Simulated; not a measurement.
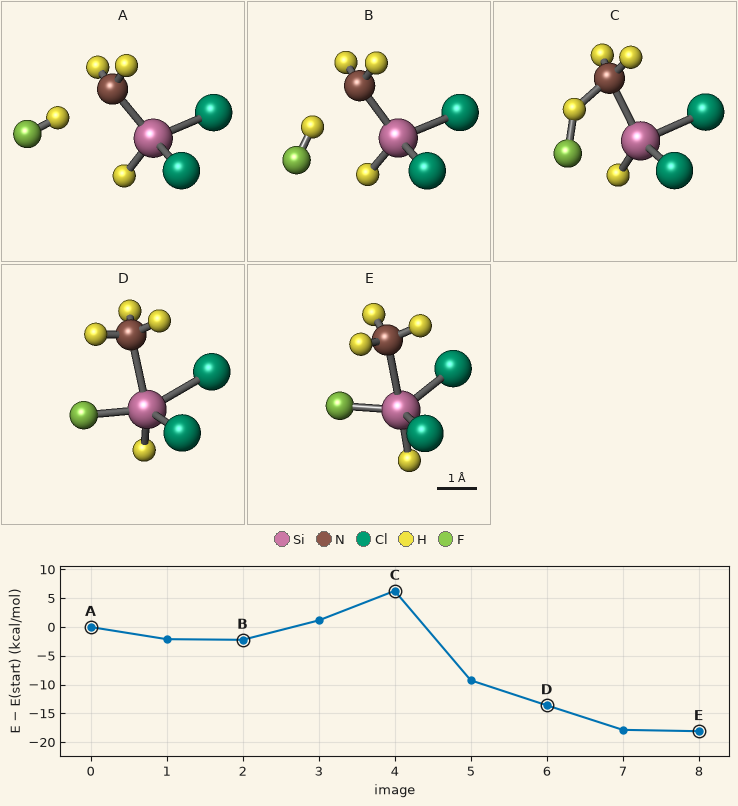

A nudged-elastic-band calculation for SiNH4Cl2F. Images are numbered from 0 (start) to 8 (end). Frames A to E are images 0, 2, 4, 6, 8. The picture is a ball-and-stick view, seen at a tilt.

Level of theory: RKS revPBE-D4/def2-SVP. Settings: 7 movable images; climbing image.

### Describe the mechanism and the energy profile.

Breaking: F–H (0.95 → 2.58 Å). Forming: H–N (1.74 → 1.02 Å), F–Si (3.59 → 1.62 Å). The highest point, image 4, lies 6.3 kcal/mol above the start and 24.4 kcal/mol above the end; the end is at −18.1 kcal/mol relative to the start. The band converged in 11 iterations. The largest component of the band force went from 4 to 0.045 eV/Å. The climbing image converged on the top of the path. The largest force component is 0.70 eV/Å at the start and 1.17 eV/Å at the end; unless such forces sit on atoms held in place, that end is no minimum, and the barrier measured from it can be far off.

The run took 61 s on 8 threads of Arm Neoverse V1, with other jobs on the host.
